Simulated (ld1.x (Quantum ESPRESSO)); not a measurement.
**Thallium: generating and testing a TM potential**

Aim: build the potential from the settings below, then test how well it stands in for the atom: other configurations, scattering, ghost states and the plane-wave cutoff that it needs.

Method: ld1.x (Quantum ESPRESSO) 7.5, PBEsol, scalar-relativistic.

### 1 Settings

Typed settings, in words:

```json
{
  "element": "thallium (Tl, Z = 81)",
  "type": "norm-conserving Troullier–Martins (Kleinman–Bylander form)",
  "frozen core": "[Xe] 4f14 5d10",
  "valence charge": "3",
  "reference configuration": "6s2 6p1",
  "partial waves": "6s (bound): rc 2.10 bohr; 6p (bound): rc 2.60 bohr; 6d channel at 0.35 Ry: rc 2.60 bohr",
  "local potential": "the d channel",
  "core correction": "Bessel-smoothed model core, default radius (core density twice the valence density)"
}
```

The nodes and maxima of the atom's own shells, from an earlier all-electron run, set the scale for the radii.

All-electron outer shells of the reference configuration (PBEsol, scalar-relativistic, ld1.x):

```json
{"shell": "5p", "level (eV)": "-76.09", "outermost node (bohr)": "0.50", "outermost maximum (bohr)": "0.90"}
{"shell": "5d", "level (eV)": "-15.48", "outermost node (bohr)": "0.53", "outermost maximum (bohr)": "1.11"}
{"shell": "6s", "level (eV)": "-9.60", "outermost node (bohr)": "1.04", "outermost maximum (bohr)": "2.08"}
{"shell": "6p", "level (eV)": "-2.36", "outermost node (bohr)": "1.23", "outermost maximum (bohr)": "2.91"}
```

### 2 Generation

Tl.in reads:

```
 &input
   title='Tl', zed=81., rel=1, dft='PBESOL', iswitch=3,
   config='[Xe] 4f14 5d10 6s2 6p1 6d-2',
   nld=3, rlderiv=2.85, eminld=-3.0, emaxld=5.0, deld=0.02
 /
 &inputp
   pseudotype=2, tm=.true., lloc=2,
   nlcc=.true., new_core_ps=.true.,
   file_pseudopw='Tl.UPF', file_wfcaegen='ae.wfc', file_wfcncgen='nc.wfc', file_beta='beta', file_chi='chi'
 /
3
6S  1  0   2.00   0.00  2.10  2.10  0.0
6P  2  1   1.00   0.00  2.60  2.60  0.0
6D  3  2  -2.00   0.35  2.60  2.60  0.0
 &test
   configts(1)='6s2 6p1'
 /
```

Run with:

```
ld1.x < Tl.in > Tl.out
```

The output, Tl.out (without the banner and most projector matrices):

```text
     Program LD1 v.7.5
     --------------------------- All-electron run ----------------------------

     Tl
     scalar relativistic calculation

     atomic number is 81.00
     dft =PBESOL   lsd =0 sic =0 latt =0  beta=0.20 tr2=1.0E-14
     Exchange-correlation= PBESOL
                           (   1   4  10   8   0   0   0)
     mesh =1281 r(mesh) = 100.03807 a.u. xmin = -7.00 dx = 0.01250
     1 Ry =  13.60569312 eV, c = 137.03599908

     n l     nl                  e(Ry)          e(Ha)          e(eV)
     1 0     1S 1( 2.00)     -6292.1503     -3146.0751    -85609.0657
     2 0     2S 1( 2.00)     -1120.3199      -560.1599    -15242.7285
     2 1     2P 1( 6.00)      -963.5122      -481.7561    -13109.2520
     3 0     3S 1( 2.00)      -267.3969      -133.6985     -3638.1205
     3 1     3P 1( 6.00)      -222.2789      -111.1394     -3024.2584
     4 0     4S 1( 2.00)       -59.6541       -29.8270      -811.6348
     4 1     4P 1( 6.00)       -44.8671       -22.4335      -610.4476
     3 2     3D 1(10.00)      -175.5648       -87.7824     -2388.6808
     5 0     5S 1( 2.00)        -9.6313        -4.8156      -131.0403
     5 1     5P 1( 6.00)        -5.5923        -2.7961       -76.0867
     4 2     4D 1(10.00)       -27.5509       -13.7754      -374.8486
     4 3     4F 1(14.00)        -8.3845        -4.1922      -114.0769
     5 2     5D 1(10.00)        -1.1377        -0.5688       -15.4787
     6 0     6S 1( 2.00)        -0.7053        -0.3526        -9.5961
     6 1     6P 1( 1.00)        -0.1735        -0.0868        -2.3607

     final scf error:  6.2E-15 reached in  28 iterations

     Etot =  -40480.941842 Ry,  -20240.470921 Ha, -550771.272032 eV

     Ekin =   45607.732946 Ry,   22803.866473 Ha,  620524.818494 eV
     Encl = -100983.297891 Ry,  -50491.648945 Ha,-1373947.761649 eV
     Eh   =   15640.319569 Ry,    7820.159784 Ha,  212797.388400 eV
     Exc  =    -745.696466 Ry,    -372.848233 Ha,  -10145.717277 eV

     normalization and overlap integrals

     s(1S/1S) =  1.000000  <r> =   0.0163  <r2> =    0.0004  r(max) =   0.0100
     s(2S/2S) =  1.000000  <r> =   0.0688  <r2> =    0.0056  r(max) =   0.0582
     s(2P/2P) =  1.000000  <r> =   0.0624  <r2> =    0.0048  r(max) =   0.0482
     s(3S/3S) =  1.000000  <r> =   0.1776  <r2> =    0.0361  r(max) =   0.1642
     s(3P/3P) =  1.000000  <r> =   0.1793  <r2> =    0.0373  r(max) =   0.1642
     s(4S/4S) =  1.000000  <r> =   0.3917  <r2> =    0.1731  r(max) =   0.3699
     s(4P/4P) =  1.000000  <r> =   0.4177  <r2> =    0.1983  r(max) =   0.3889
     s(3D/3D) =  1.000000  <r> =   0.1625  <r2> =    0.0309  r(max) =   0.1327
     s(5S/5S) =  1.000000  <r> =   0.8766  <r2> =    0.8616  r(max) =   0.8030
     s(5P/5P) =  1.000000  <r> =   1.0074  <r2> =    1.1463  r(max) =   0.8986
     s(4D/4D) =  1.000000  <r> =   0.4399  <r2> =    0.2234  r(max) =   0.3938
     s(4F/4F) =  1.000000  <r> =   0.4677  <r2> =    0.2629  r(max) =   0.3563
     s(5D/5D) =  1.000000  <r> =   1.3912  <r2> =    2.2796  r(max) =   1.1113
     s(6S/6S) =  1.000000  <r> =   2.4730  <r2> =    6.9860  r(max) =   2.0762
     s(6P/6P) =  1.000000  <r> =   3.8063  <r2> =   17.1935  r(max) =   2.9097

     ------------------------ End of All-electron run ------------------------

     --------------------- Generating NC pseudopotential ---------------------

      Generating local pot.: lloc=2, matching radius rcloc =   2.6000

      Computing core charge for nlcc:

       r > 2.10 : true rho core
      Core charge pseudized with two Bessel functions
      Integrated core pseudo-charge :  12.41

      Wfc   6S  rcut= 2.076  Using Troullier-Martins method

      Wfc   6P  rcut= 2.600  Using Troullier-Martins method

     ------------------- End of pseudopotential generation -------------------

     [... the all-electron block is printed once more ...]


     Computing logarithmic derivative in   2.85571
     Computing logarithmic derivative in   2.85571
     Computing the partial wave expansion
     R is outside the sphere for l=    0 j= 0.00
     R is outside the sphere for l=    1 j= 0.00
       no projector for channel:   2

     ---------------------- Testing the pseudopotential ----------------------

     Tl
     scalar relativistic calculation

     atomic number is 81.00   valence charge is  3.00
     dft =PBESOL   lsd =0 sic =0 latt =0  beta=0.20 tr2=1.0E-14
     mesh =1281 r(mesh) = 100.03807 xmin = -7.00 dx = 0.01250

     n l     nl             e AE (Ry)        e PS (Ry)    De AE-PS (Ry)
     1 0     6S   1( 2.00)       -0.70530       -0.70530        0.00000
     2 1     6P   1( 1.00)       -0.17351       -0.17351       -0.00000

     eps = 8.9E-16  iter =  4

     Etot =  -40480.941842 Ry,  -20240.470921 Ha, -550771.272032 eV
     Etotps =   -19.483729 Ry,      -9.741864 Ha,    -265.089631 eV

     Ekin =       1.371853 Ry,       0.685927 Ha,      18.665013 eV
     Encl =      -2.136349 Ry,      -1.068174 Ha,     -29.066503 eV
     Ehrt =       2.821001 Ry,       1.410501 Ha,      38.381680 eV
     Ecxc =     -17.214169 Ry,      -8.607085 Ha,    -234.210702 eV
     (Ecc =     -15.251313 Ry,      -7.625656 Ha,    -207.504682 eV)
     Epseu=      -4.326065 Ry,      -2.163033 Ha,     -58.859118 eV

     ---------------------- End of pseudopotential test ----------------------
```

Run time: 1.4 s. Hardware: 1 thread of Neoverse-V2, shared host. This counts the later configuration tests of the new file too.

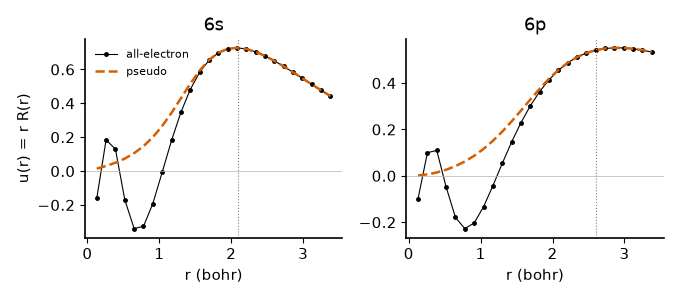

Bound waves of the atom and their pseudo partners (6s, 6p), with the matching radii dotted. The curves join 26 sampled radii, too few to resolve the innermost nodes.

### 3 Transferability test

Tl.test.in reads:

```
 &input
   title='Tl', zed=81., rel=1, dft='PBESOL', iswitch=2,
   config='[Xe] 4f14 5d10 6s2 6p1 6d-2'
 /
 &test
   file_pseudo='Tl.UPF', nconf=8,
   configts(1)='6s2 6p1',
   configts(2)='6s2 6p0',
   configts(3)='6s1 6p0',
   configts(4)='6s2 6p0.5',
   configts(5)='6s2 6p1.3',
   configts(6)='6s1 6p2',
   configts(7)='6s1 6p1',
   configts(8)='6s0 6p3'
 /
```

Run with:

```
ld1.x < Tl.test.in > Tl.test.out
```

Tl.test.out, the pseudopotential blocks, each with the warnings that came before it:

```text
     ---------------------- Testing the pseudopotential ----------------------

     Tl
     scalar relativistic calculation

     atomic number is 81.00   valence charge is  3.00
     dft =PBESOL   lsd =0 sic =0 latt =0  beta=0.20 tr2=1.0E-14
     mesh =1281 r(mesh) = 100.03807 xmin = -7.00 dx = 0.01250

     n l     nl             e AE (Ry)        e PS (Ry)    De AE-PS (Ry)
     1 0     6S   1( 2.00)       -0.70530       -0.70530        0.00000
     2 1     6P   1( 1.00)       -0.17351       -0.17351       -0.00000

     eps = 5.5E-15  iter =  4

     Etot =  -40480.941842 Ry,  -20240.470921 Ha, -550771.272032 eV
     Etotps =   -19.483728 Ry,      -9.741864 Ha,    -265.089626 eV

     Ekin =       1.371853 Ry,       0.685927 Ha,      18.665016 eV
     Encl =      -2.136349 Ry,      -1.068174 Ha,     -29.066505 eV
     Ehrt =       2.821001 Ry,       1.410501 Ha,      38.381679 eV
     Ecxc =     -17.214169 Ry,      -8.607085 Ha,    -234.210701 eV
     (Ecc =     -15.251313 Ry,      -7.625656 Ha,    -207.504682 eV)
     Epseu=      -4.326065 Ry,      -2.163033 Ha,     -58.859115 eV

     ---------------------- End of pseudopotential test ----------------------

     ---------------------- Testing the pseudopotential ----------------------

     Tl
     scalar relativistic calculation

     atomic number is 81.00   valence charge is  3.00
     dft =PBESOL   lsd =0 sic =0 latt =0  beta=0.20 tr2=1.0E-14
     mesh =1281 r(mesh) = 100.03807 xmin = -7.00 dx = 0.01250

     n l     nl             e AE (Ry)        e PS (Ry)    De AE-PS (Ry)
     1 0     6S   1( 2.00)       -1.20366       -1.21345        0.00979  !
     2 1     6P   1( 0.00)       -0.59945       -0.60536        0.00592  !

     eps = 3.3E-16  iter =  7

     Etot =  -40480.563516 Ry,  -20240.281758 Ha, -550766.124649 eV
     Etotps =   -19.103003 Ry,      -9.551501 Ha,    -259.909593 eV
     dEtot_ae =       0.378326 Ry
     dEtot_ps =       0.380725 Ry,   Delta E=      -0.002400 Ry

     Ekin =       1.053070 Ry,       0.526535 Ha,      14.327752 eV
     Encl =      -0.855585 Ry,      -0.427793 Ha,     -11.640831 eV
     Ehrt =       1.515844 Ry,       0.757922 Ha,      20.624108 eV
     Ecxc =     -16.846704 Ry,      -8.423352 Ha,    -229.211079 eV
     (Ecc =     -15.251313 Ry,      -7.625656 Ha,    -207.504682 eV)
     Epseu=      -3.969628 Ry,      -1.984814 Ha,     -54.009543 eV

     ---------------------- End of pseudopotential test ----------------------

     BEWARE! Errors in PS-KS equations
     Warning: n=1, l=0 expected 0 nodes, found 1
     Warning: n=2, l=1 expected 0 nodes, found 1
     ---------------------- Testing the pseudopotential ----------------------

     Tl
     scalar relativistic calculation

     atomic number is 81.00   valence charge is  3.00
     dft =PBESOL   lsd =0 sic =0 latt =0  beta=0.20 tr2=1.0E-14
     mesh =1281 r(mesh) = 100.03807 xmin = -7.00 dx = 0.01250

     n l     nl             e AE (Ry)        e PS (Ry)    De AE-PS (Ry)
     1 0     6S   1( 1.00)       -1.86864       -2.04700        0.17836  !
     2 1     6P   1( 0.00)       -1.17313       -1.17313        0.00000

     eps = 1.4E-29  iter = 30

     Etot =  -40479.031586 Ry,  -20239.515793 Ha, -550745.281671 eV
     Etotps =   -17.298310 Ry,      -8.649155 Ha,    -235.355495 eV
     dEtot_ae =       1.910256 Ry
     dEtot_ps =       2.185418 Ry,   Delta E=      -0.275162 Ry

     Ekin =      -2.046997 Ry,      -1.023498 Ha,     -27.850813 eV
     Encl =       0.000000 Ry,       0.000000 Ha,       0.000000 eV
     Ehrt =       0.000000 Ry,       0.000000 Ha,       0.000000 eV
     Ecxc =     -15.251313 Ry,      -7.625656 Ha,    -207.504682 eV
     (Ecc =     -15.251313 Ry,      -7.625656 Ha,    -207.504682 eV)

     ---------------------- End of pseudopotential test ----------------------

     ---------------------- Testing the pseudopotential ----------------------

     Tl
     scalar relativistic calculation

     atomic number is 81.00   valence charge is  3.00
     dft =PBESOL   lsd =0 sic =0 latt =0  beta=0.20 tr2=1.0E-14
     mesh =1281 r(mesh) = 100.03807 xmin = -7.00 dx = 0.01250

     n l     nl             e AE (Ry)        e PS (Ry)    De AE-PS (Ry)
     1 0     6S   1( 2.00)       -0.94151       -0.94495        0.00344
     2 1     6P   1( 0.50)       -0.37453       -0.37638        0.00185

     eps = 3.6E-15  iter =  9

     Etot =  -40480.806105 Ry,  -20240.403053 Ha, -550769.425240 eV
     Etotps =   -19.347552 Ry,      -9.673776 Ha,    -263.236858 eV
     dEtot_ae =       0.135737 Ry
     dEtot_ps =       0.136176 Ry,   Delta E=      -0.000439 Ry

     Ekin =       1.244315 Ry,       0.622158 Ha,      16.929772 eV
     Encl =      -1.489854 Ry,      -0.744927 Ha,     -20.270501 eV
     Ehrt =       2.149382 Ry,       1.074691 Ha,      29.243835 eV
     Ecxc =     -17.046619 Ry,      -8.523310 Ha,    -231.931073 eV
     (Ecc =     -15.251313 Ry,      -7.625656 Ha,    -207.504682 eV)
     Epseu=      -4.204776 Ry,      -2.102388 Ha,     -57.208891 eV

     ---------------------- End of pseudopotential test ----------------------

     ---------------------- Testing the pseudopotential ----------------------

     Tl
     scalar relativistic calculation

     atomic number is 81.00   valence charge is  3.00
     dft =PBESOL   lsd =0 sic =0 latt =0  beta=0.20 tr2=1.0E-14
     mesh =1281 r(mesh) = 100.03807 xmin = -7.00 dx = 0.01250

     n l     nl             e AE (Ry)        e PS (Ry)    De AE-PS (Ry)
     1 0     6S   1( 2.00)       -0.58235       -0.58158       -0.00076
     2 1     6P   1( 1.30)       -0.06960       -0.06936       -0.00024

     eps = 9.1E-16  iter =  7

     Etot =  -40480.977902 Ry,  -20240.488951 Ha, -550771.762656 eV
     Etotps =   -19.519757 Ry,      -9.759878 Ha,    -265.579820 eV
     dEtot_ae =      -0.036060 Ry
     dEtot_ps =      -0.036029 Ry,   Delta E=      -0.000032 Ry

     Ekin =       1.415329 Ry,       0.707665 Ha,      19.256533 eV
     Encl =      -2.499687 Ry,      -1.249843 Ha,     -34.009969 eV
     Ehrt =       3.210425 Ry,       1.605213 Ha,      43.680063 eV
     Ecxc =     -17.293222 Ry,      -8.646611 Ha,    -235.286278 eV
     (Ecc =     -15.251313 Ry,      -7.625656 Ha,    -207.504682 eV)
     Epseu=      -4.352602 Ry,      -2.176301 Ha,     -59.220168 eV

     ---------------------- End of pseudopotential test ----------------------

     ---------------------- Testing the pseudopotential ----------------------

     Tl
     scalar relativistic calculation

     atomic number is 81.00   valence charge is  3.00
     dft =PBESOL   lsd =0 sic =0 latt =0  beta=0.20 tr2=1.0E-14
     mesh =1281 r(mesh) = 100.03807 xmin = -7.00 dx = 0.01250

     n l     nl             e AE (Ry)        e PS (Ry)    De AE-PS (Ry)
     1 0     6S   1( 1.00)       -0.79745       -0.80751        0.01006  !
     2 1     6P   1( 2.00)       -0.23475       -0.23720        0.00244

     eps = 5.6E-15  iter =  8

     Etot =  -40480.394353 Ry,  -20240.197177 Ha, -550763.823067 eV
     Etotps =   -18.932358 Ry,      -9.466179 Ha,    -257.587853 eV
     dEtot_ae =       0.547489 Ry
     dEtot_ps =       0.551370 Ry,   Delta E=      -0.003881 Ry

     Ekin =       1.444639 Ry,       0.722319 Ha,      19.655308 eV
     Encl =      -2.680338 Ry,      -1.340169 Ha,     -36.467859 eV
     Ehrt =       2.579291 Ry,       1.289645 Ha,      35.093036 eV
     Ecxc =     -16.966172 Ry,      -8.483086 Ha,    -230.836525 eV
     (Ecc =     -15.251313 Ry,      -7.625656 Ha,    -207.504682 eV)
     Epseu=      -3.309777 Ry,      -1.654889 Ha,     -45.031813 eV

     ---------------------- End of pseudopotential test ----------------------

     BEWARE! Errors in PS-KS equations
     ---------------------- Testing the pseudopotential ----------------------

     Tl
     scalar relativistic calculation

     atomic number is 81.00   valence charge is  3.00
     dft =PBESOL   lsd =0 sic =0 latt =0  beta=0.20 tr2=1.0E-14
     mesh =1281 r(mesh) = 100.03807 xmin = -7.00 dx = 0.01250

     n l     nl             e AE (Ry)        e PS (Ry)    De AE-PS (Ry)
     1 0     6S   1( 1.00)       -1.29629       -1.29629        0.00000
     2 1     6P   1( 1.00)       -0.67072       -0.80816        0.13743  !

     eps = 3.9E-24  iter =  6

     Etot =  -40479.948723 Ry,  -20239.974361 Ha, -550757.759958 eV
     Etotps =   -17.355760 Ry,      -8.677880 Ha,    -236.137139 eV
     dEtot_ae =       0.993119 Ry
     dEtot_ps =       2.127969 Ry,   Delta E=      -1.134849 Ry

     Ekin =      -2.104447 Ry,      -1.052223 Ha,     -28.632457 eV
     Encl =       0.000000 Ry,       0.000000 Ha,       0.000000 eV
     Ehrt =       0.000000 Ry,       0.000000 Ha,       0.000000 eV
     Ecxc =     -15.251313 Ry,      -7.625656 Ha,    -207.504682 eV
     (Ecc =     -15.251313 Ry,      -7.625656 Ha,    -207.504682 eV)

     ---------------------- End of pseudopotential test ----------------------

     ---------------------- Testing the pseudopotential ----------------------

     Tl
     scalar relativistic calculation

     atomic number is 81.00   valence charge is  3.00
     dft =PBESOL   lsd =0 sic =0 latt =0  beta=0.20 tr2=1.0E-14
     mesh =1281 r(mesh) = 100.03807 xmin = -7.00 dx = 0.01250

     n l     nl             e AE (Ry)        e PS (Ry)    De AE-PS (Ry)
     1 0     6S   1( 0.00)       -0.87714       -0.87714        0.00000
     2 1     6P   1( 3.00)       -0.28707       -0.29255        0.00548  !

     eps = 9.4E-15  iter = 10

     Etot =  -40479.817853 Ry,  -20239.908926 Ha, -550755.979380 eV
     Etotps =   -18.343882 Ry,      -9.171941 Ha,    -249.581224 eV
     dEtot_ae =       1.123989 Ry
     dEtot_ps =       1.139847 Ry,   Delta E=      -0.015857 Ry

     Ekin =       1.555905 Ry,       0.777952 Ha,      21.169165 eV
     Encl =      -3.214576 Ry,      -1.607288 Ha,     -43.736528 eV
     Ehrt =       2.414116 Ry,       1.207058 Ha,      32.845727 eV
     Ecxc =     -16.735344 Ry,      -8.367672 Ha,    -227.695949 eV
     (Ecc =     -15.251313 Ry,      -7.625656 Ha,    -207.504682 eV)
     Epseu=      -2.363984 Ry,      -1.181992 Ha,     -32.163638 eV

     ---------------------- End of pseudopotential test ----------------------
```

2 tests gave no usable energy difference (6s1 6p0; 6s1 6p1).

The tests as a table, with energies relative to 6s2 6p1.

| valence configuration | charge | ΔE all-electron (eV) | error AE − PS (meV) |
| --- | --- | --- | --- |
| 6s2 6p0 | +1 | 5.147 | -33 |
| 6s2 6p0.5 | +0.5 | 1.847 | -6.0 |
| 6s2 6p1.3 | -0.3 | -0.491 | -0.4 |
| 6s1 6p2 | 0 | 7.449 | -53 |
| 6s0 6p3 | 0 | 15.293 | -216 |

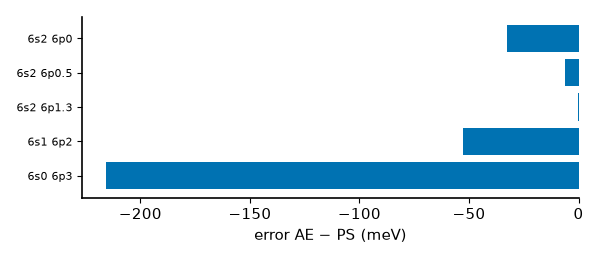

Error of the potential in each test configuration.

### 4 Scattering by logarithmic derivatives

Taken from the files of the generation run. The phase is arctan(r·u′/u) with u = r·R, unwrapped, with energies in Ry. A pole is an energy at which the radial function vanishes at the test radius. The pseudo phase is shifted by a multiple of π to meet the all-electron one at the reference energy. Levels narrower than the energy grid can be missing from the poles. The last column is the largest difference on the grid between −1 and +1 Ry.

```tsv
channel	radius (bohr)	reference (Ry)	poles AE	poles PS	window around the reference with phases within 0.05 rad (Ry)	largest difference near zero (rad)
s	2.86	-0.71	0.30	0.18, 1.39	below 0.4	2.325
p	2.86	-0.17	1.76	1.89	below 3.3	0.009
d	2.86	0.35	-1.02, 4.20	0.68	-0.3 to 0.5	2.869
```

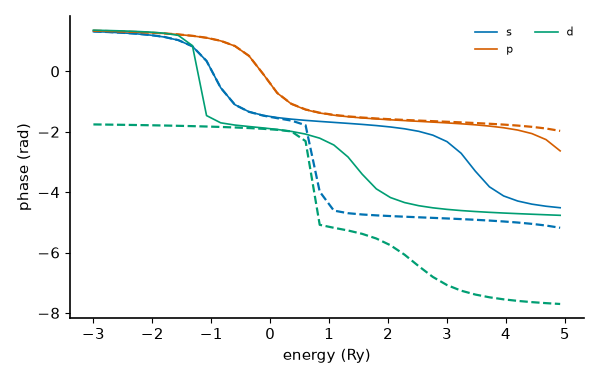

Phases by channel: all-electron solid, pseudo dashed.

### 5 Cutoff and ghost test in a Bessel basis

A separate test, outside the generator: the pseudo-atom's Hamiltonian at the reference potential is diagonalised in spherical Bessel functions j_l(qr) that vanish at 20 bohr, with q² up to the cutoff.

All-electron valence levels (Ry): 6s -0.7053, 6p -0.1735. The lowest levels of each channel (Ry) by cutoff; the last column sums, over occupied levels, occupation times the distance from the level at 400 Ry. A positive value at high cutoff is not a bound level.

| cutoff (Ry) | s #1 | s #2 | p #1 | p #2 | d #1 | f #1 | Σ f·Δε (mRy) |
| --- | --- | --- | --- | --- | --- | --- | --- |
| 8 | -14.0146 | -0.6918 | -0.1751 | 0.0249 | 0.0461 | 0.0990 | 28.9 |
| 10 | -16.1297 | -0.7005 | -0.8292 | -0.1729 | 0.0461 | 0.0990 | 10.9 |
| 12 | -17.3660 | -0.7020 | -2.6744 | -0.1733 | 0.0461 | 0.0990 | 7.5 |
| 15 | -18.0008 | -0.7020 | -5.0870 | -0.1734 | 0.0460 | 0.0990 | 7.3 |
| 18 | -18.4102 | -0.7028 | -6.1975 | -0.1735 | 0.0460 | 0.0990 | 5.6 |
| 21 | -18.5390 | -0.7038 | -6.9721 | -0.1736 | 0.0460 | 0.0990 | 3.6 |
| 25 | -18.6240 | -0.7046 | -7.7373 | -0.1737 | 0.0460 | 0.0990 | 1.8 |
| 30 | -18.7060 | -0.7053 | -8.2246 | -0.1737 | 0.0460 | 0.0990 | 0.5 |
| 35 | -18.7436 | -0.7054 | -8.5233 | -0.1737 | 0.0460 | 0.0990 | 0.3 |
| 40 | -18.7516 | -0.7054 | -8.6370 | -0.1737 | 0.0459 | 0.0990 | 0.3 |
| 400 | -18.7563 | -0.7055 | -8.7361 | -0.1737 | 0.0459 | 0.0990 | 0.0 |

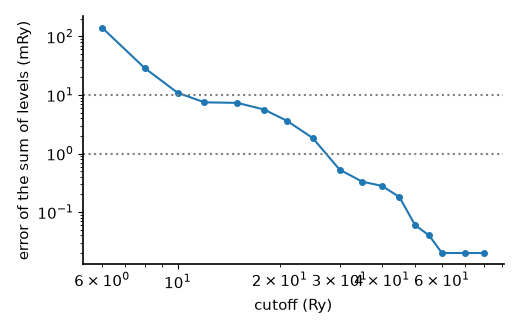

Occupation-weighted error of the valence levels against the cutoff; the dotted lines mark 10 and 1 mRy.

The sum stays within 10 mRy from 12 Ry and within 1 mRy from 30 Ry. The sum leaves out empty levels, which can need more. Ghost test: ghost states, bound below the all-electron valence or empty levels of the same l: s at -255.2 eV, p at -118.9 eV.

### 6 Results

| quantity | value |
| --- | --- |
| cutoffs for 10 and 1 mRy, occupied levels | 12 Ry and 30 Ry |
| bound ghosts | s at -255.19 eV, p at -118.86 eV |
| largest test error (AE − PS) | -216 meV, for 6s0 6p3 (2 tests unsolved) |
| largest phase difference near zero energy, channels read | 2.869 rad |

It has a bound ghost (s, p), a state that the atom doesn't have, and that rules the file out. The worst unpolarised test, 6s0 6p3, is off by 216 meV on 15.3 eV; by total energies transferability rates as poor. Of the tests 2 gave no usable energy difference, which is a warning in itself. By its cutoff, 12 Ry for the looser tolerance, it is soft on the atom at that tolerance. The slowest occupied level is 6s: taken alone it needs 25 Ry to come within 1 mRy, against 10 Ry for 6p. Of the channels read, d scatters worst near zero energy, by up to 2.87 rad. A step near π is an extra or missing state, not a misfit of shape. The pseudo curves have poles with no partner nearby in the atom's: s at 1.39 Ry, d at 0.68 Ry. At positive energy that is a spurious or a displaced resonance. These are tests on the free atom; a crystal test is still owed.
